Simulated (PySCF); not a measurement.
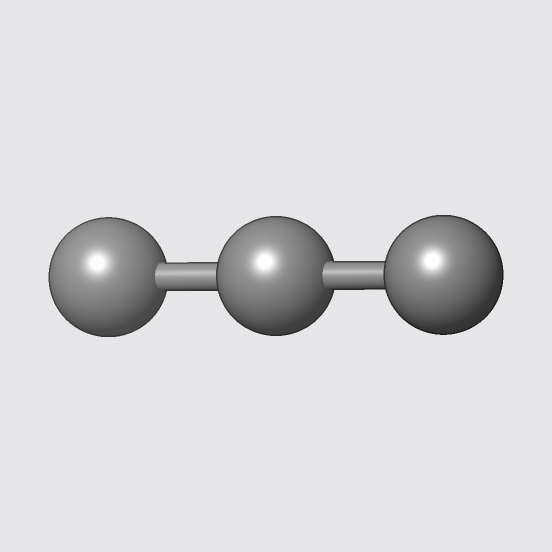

Rendered structure (ball-and-stick style). Colours: carbon grey.

The computed structure is the end point of a PBE0/def2-TZVP optimisation.

Identify the structure.

Formula C₃. This geometry has D∞h symmetry. All atoms lie on one line. Coordination: 1 C linear.

More results for the same structure follow; atom numbers are the same in all pictures, views and colours differ.

Electronic properties

Properties computed with RKS-based PBE0, C def2-TZVP; non-relativistic; density fitting (PySCF 2.14.0).

> What is the harmonic zero-point energy?

21.4 kJ/mol.

> What is the HOMO energy (Kohn–Sham orbital)?

−9.56 eV.

> Estimate the HOMO–LUMO gap.

5.04 eV.

> Give the mean static polarisability at this level.

31.4 bohr³.

Charges

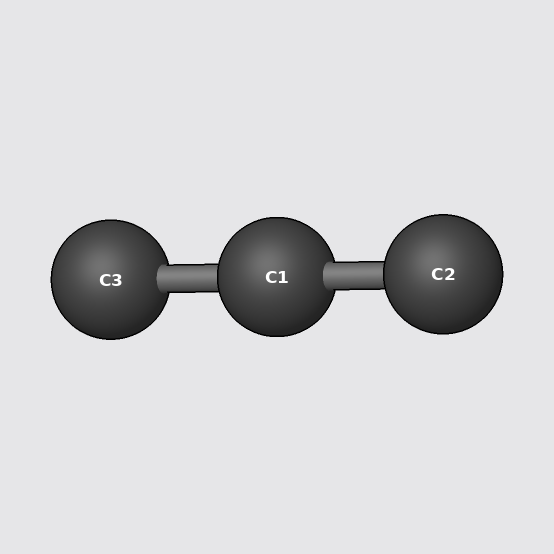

The questions are on atomic polar tensor charges. Properties computed with RKS-based PBE0, C def2-TZVP; non-relativistic; density fitting (PySCF 2.14.0).

List the atomic polar tensor charges.

```json
{"atom": "C1", "value (e)": "−0.67"}
{"atom": "C2", "value (e)": "0.34"}
{"atom": "C3", "value (e)": "0.34"}
```

Vibrations

Harmonic vibrations computed with RKS-based PBE0, C def2-TZVP; non-relativistic; density fitting (PySCF 2.14.0) at a stationary point of the same level.

> List the wavenumbers.

4 modes: 85, 85, 1250, 2158 cm⁻¹.

Time and hardware: the PySCF run behind this (3 atoms in its input) needed 12 s of wall time on 2 threads of Arm Neoverse V1. The host was shared with other jobs, which can slow a run.
